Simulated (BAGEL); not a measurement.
# C3HF2 (SMILES C#C[C](F)F): UHF/6-31G(d) (density fitting with qzvpp-jkfit, spherical functions)

What is the vertical doublet–quartet gap of C3HF2 at UHF/6-31G* (density fitting with qzvpp-jkfit, spherical functions)? 

Program for the calculation: BAGEL 1.2.2.

6 further runs of the same task are left out: 6 that didn't finish.

## Step 1: Starting point

C3HF2: 6 atoms, total charge 0, spin state doublet. As SMILES, `C#C[C](F)F`. The shape is that of a GFN2-xTB optimisation.

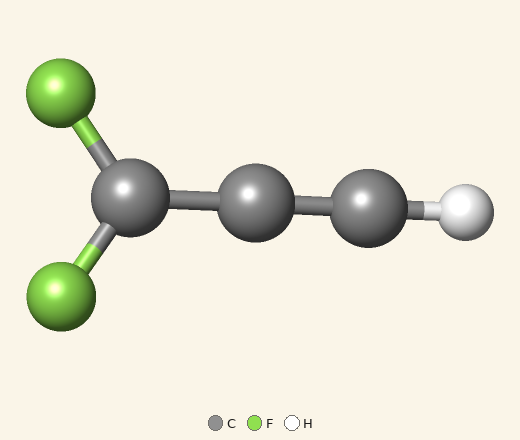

The structure, seen from a chosen angle (carbon grey, fluorine green, hydrogen white).

## Step 2: A single-point energy at UHF/6-31G(d) (density fitting with qzvpp-jkfit, spherical functions)

Contents of hf.json:

```json
{ "bagel" : [

{
  "title" : "molecule",
  "basis" : "6-31gs.json",
  "df_basis" : "qzvpp-jkfit",
  "angstrom" : true,
  "geometry" : [
    { "atom" : "C", "xyz" : [   -0.787000,    0.985710,    0.923950 ] },
    { "atom" : "C", "xyz" : [   -0.177700,    0.215580,    0.203790 ] },
    { "atom" : "C", "xyz" : [    0.508240,   -0.635170,   -0.594600 ] },
    { "atom" : "F", "xyz" : [    0.221530,   -1.925470,   -0.736420 ] },
    { "atom" : "F", "xyz" : [    1.551460,   -0.285480,   -1.340610 ] },
    { "atom" : "H", "xyz" : [   -1.316520,    1.644840,    1.543900 ] }
  ]
},
{ "title" : "uhf", "nopen" : 1 },
{ "title" : "print", "file" : "orbitals.molden", "orbitals" : true }

]}
```

The basis set 6-31G* is read from a file made from the Basis Set Exchange's data (not shown).

On the command line:

```sh
$ BAGEL_NUM_THREADS=1 BAGEL hf.json > hf.out
```

Log:

```text
* using 1 threads per process

  ===============================================================
  ===============================================================

  *** Geometry ***

  { "atom" : "C", "xyz" : [     -1.487214,      1.862722,      1.746012 ] },
  { "atom" : "C", "xyz" : [     -0.335804,      0.407387,      0.385107 ] },
  { "atom" : "C", "xyz" : [      0.960434,     -1.200297,     -1.123631 ] },
  { "atom" : "F", "xyz" : [      0.418631,     -3.638611,     -1.391632 ] },
  { "atom" : "F", "xyz" : [      2.931834,     -0.539479,     -2.533386 ] },
  { "atom" : "H", "xyz" : [     -2.487862,      3.108297,      2.917548 ] },

  Number of auxiliary basis functions:      397

  Since a DF basis is specified, we compute 2- and 3-index integrals:
    o Being stored without compression. Storage requirement is 0.016 GB

  Number of basis functions:       72
  Number of electrons      :       37

    * METHOD: MOLECULE                             0.14

  *** Open-shell HF ***

  === Nuclear Repulsion ===
   147.4936716753

      * DIIS with orbital gradients will be used.

  === UHF iteration (6-31gs.json) ===
      0       -312.72742985          0.04605805           0.07
      1       -312.85742301          0.03042203           0.07
      2       -312.89855304          0.01969423           0.07
      3       -312.92872998          0.00200169           0.07
      4       -312.93077972          0.00085903           0.06
      5       -312.93211514          0.00038515           0.06
      6       -312.93298637          0.00022446           0.07
      7       -312.93342285          0.00017705           0.07
      8       -312.93393466          0.00012241           0.06
      9       -312.93458993          0.00005639           0.07
     10       -312.93482622          0.00003567           0.07
     11       -312.93493804          0.00002803           0.06
     12       -312.93504789          0.00002052           0.06
     13       -312.93511981          0.00001214           0.06
     14       -312.93512393          0.00000497           0.06
     15       -312.93512472          0.00000317           0.07
     16       -312.93512528          0.00000170           0.07
     17       -312.93512522          0.00000125           0.07
     18       -312.93512532          0.00000099           0.07
     19       -312.93512539          0.00000044           0.07
     20       -312.93512541          0.00000025           0.07
     21       -312.93512541          0.00000012           0.07
     22       -312.93512541          0.00000006           0.07
     23       -312.93512542          0.00000002           0.07
     24       -312.93512542          0.00000001           0.07
    * SCF iteration converged.

    * S^2 (UHF) is 1.0017

    * Permanent dipole moment:
           (    0.447818,    -0.558427,    -0.524613) a.u.

    * METHOD: UHF                                  1.75

    * METHOD: PRINT                                0.01

  ===============================================================
```

Run time: 2 s. Hardware: 1 thread of Arm Neoverse V1, shared host.

## Step 3: The quartet

Contents of input.json:

```json
{ "bagel" : [

{
  "title" : "molecule",
  "basis" : "6-31gs.json",
  "df_basis" : "qzvpp-jkfit",
  "angstrom" : true,
  "geometry" : [
    { "atom" : "C", "xyz" : [      -0.787000,       0.985710,       0.923950 ] },
    { "atom" : "C", "xyz" : [      -0.177700,       0.215580,       0.203790 ] },
    { "atom" : "C", "xyz" : [       0.508240,      -0.635170,      -0.594600 ] },
    { "atom" : "F", "xyz" : [       0.221530,      -1.925470,      -0.736420 ] },
    { "atom" : "F", "xyz" : [       1.551460,      -0.285480,      -1.340610 ] },
    { "atom" : "H", "xyz" : [      -1.316520,       1.644840,       1.543900 ] }
  ]
},

{
  "title" : "uhf",
  "nopen" : 3
},

{
  "title" : "print",
  "file" : "orbitals.molden",
  "orbitals" : true
}

]}
```

The basis set 6-31G* is read from a file made from the Basis Set Exchange's data (not shown).

On the command line:

```sh
$ BAGEL_NUM_THREADS=1 BAGEL input.json > input.out
```

Log:

```text
* using 1 threads per process

  ===============================================================
  ===============================================================

  *** Geometry ***

  { "atom" : "C", "xyz" : [     -1.487214,      1.862722,      1.746012 ] },
  { "atom" : "C", "xyz" : [     -0.335804,      0.407387,      0.385107 ] },
  { "atom" : "C", "xyz" : [      0.960434,     -1.200297,     -1.123631 ] },
  { "atom" : "F", "xyz" : [      0.418631,     -3.638611,     -1.391632 ] },
  { "atom" : "F", "xyz" : [      2.931834,     -0.539479,     -2.533386 ] },
  { "atom" : "H", "xyz" : [     -2.487862,      3.108297,      2.917548 ] },

  Number of auxiliary basis functions:      397

  Since a DF basis is specified, we compute 2- and 3-index integrals:
    o Being stored without compression. Storage requirement is 0.016 GB

  Number of basis functions:       72
  Number of electrons      :       37

    * METHOD: MOLECULE                             0.14

  *** Open-shell HF ***

  === Nuclear Repulsion ===
   147.4936716753

      * DIIS with orbital gradients will be used.

  === UHF iteration (6-31gs.json) ===
      0       -312.57694400          0.04207089           0.07
      1       -312.70576174          0.02637711           0.07
      2       -312.74577415          0.01623705           0.07
      3       -312.76839816          0.00122188           0.07
      4       -312.77078019          0.00049880           0.07
      5       -312.77139351          0.00027395           0.07
      6       -312.77167431          0.00010390           0.07
      7       -312.77170310          0.00006463           0.07
      8       -312.77171712          0.00002662           0.07
      9       -312.77171872          0.00001403           0.07
     10       -312.77171904          0.00000576           0.07
     11       -312.77171909          0.00000173           0.07
     12       -312.77171910          0.00000099           0.07
     13       -312.77171910          0.00000035           0.07
     14       -312.77171910          0.00000015           0.07
     15       -312.77171910          0.00000009           0.07
     16       -312.77171910          0.00000006           0.07
     17       -312.77171910          0.00000005           0.07
     18       -312.77171910          0.00000004           0.07
     19       -312.77171910          0.00000003           0.07
     20       -312.77171910          0.00000002           0.07
     21       -312.77171910          0.00000001           0.07
     22       -312.77171910          0.00000001           0.07
    * SCF iteration converged.

    * S^2 (UHF) is 3.8663

    * Permanent dipole moment:
           (    0.433526,    -0.538733,    -0.506968) a.u.

    * METHOD: UHF                                  1.66

    * METHOD: PRINT                                0.01

  ===============================================================
```

Run time: 1.9 s. Hardware: 1 thread of Arm Neoverse V1, shared host.

## Step 4: Summary of results

At UHF/6-31G* (density fitting with qzvpp-jkfit, spherical functions):

```
                                        quantity          value
                           doublet: total energy  -312.93513 Eh
                          doublet: dipole moment         2.26 D
                                   doublet: ⟨S²⟩          1.002
                           quartet: total energy  -312.77172 Eh
                          quartet: dipole moment         2.18 D
                                   quartet: ⟨S²⟩          3.866
vertical energy of the quartet above the doublet       4.447 eV
```

At this shape the quartet lies 4.45 eV (103 kcal/mol) above the doublet. ⟨S²⟩ (doublet) is 1.00 where a pure doublet has 0.75: the reference is spin-contaminated. ⟨S²⟩ (quartet) is 3.87 where a pure quartet has 3.75: the reference is spin-contaminated.
